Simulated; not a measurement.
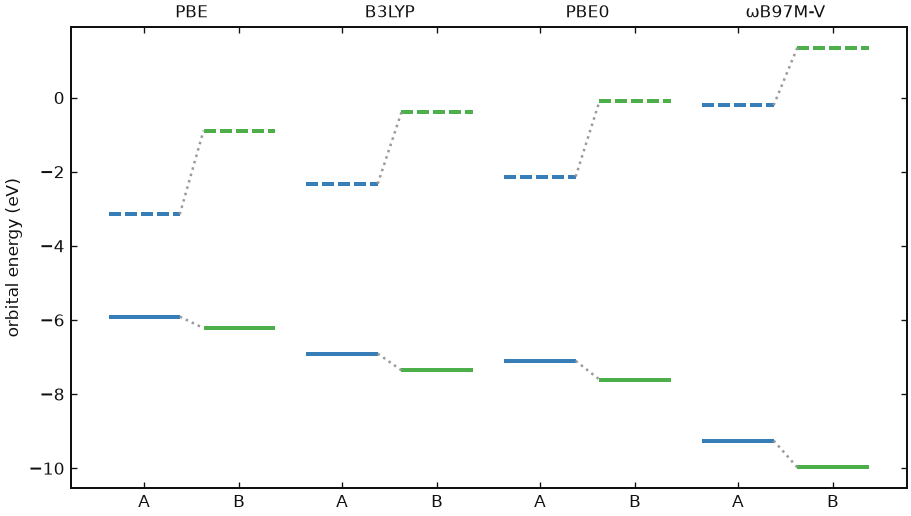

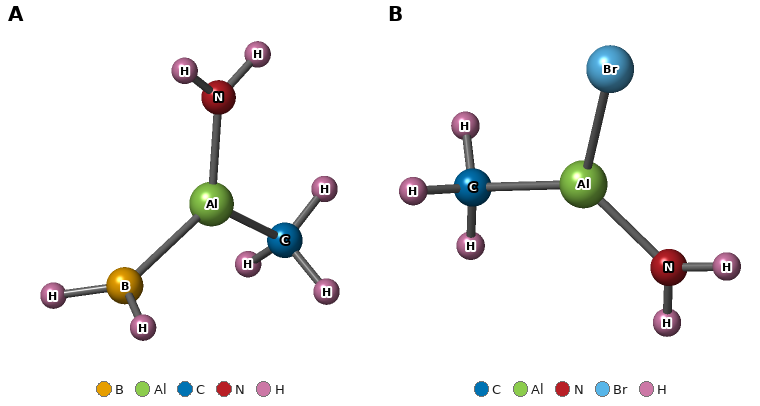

One change: A, CH₇AlBN (SMILES [BH2][Al]([CH3])[NH2]), becomes B, CH₅AlBrN (SMILES [CH3][Al]([NH2])[Br]). BH₂ on Al is replaced by Br. HOMO (solid) and LUMO (dashed) computed in def2-TZVPP at PBE0-D4/def2-TZVP geometries, both minima by their frequencies, gas phase. Empty levels above zero depend strongly on the basis.

Q: What does the change do to HOMO and LUMO?

A: PBE: the HOMO falls by 0.31 eV, the LUMO rises by 2.26 eV, and the separation goes from 2.76 to 5.33 eV. B3LYP: the HOMO falls by 0.45 eV, the LUMO rises by 1.93 eV, and the separation goes from 4.58 to 6.97 eV. PBE0: the HOMO falls by 0.50 eV, the LUMO rises by 2.03 eV, and the separation goes from 4.97 to 7.51 eV. ωB97M-V: the HOMO falls by 0.73 eV, the LUMO rises by 1.56 eV, and the separation goes from 9.05 to 11.33 eV.

Q: Do the functionals agree on the effect?

A: They agree on the direction for both levels; the HOMO shift lies between −0.73 and −0.31 eV and the LUMO shift between 1.56 and 2.26 eV, while the separations themselves differ by up to 6.3 eV between functionals.
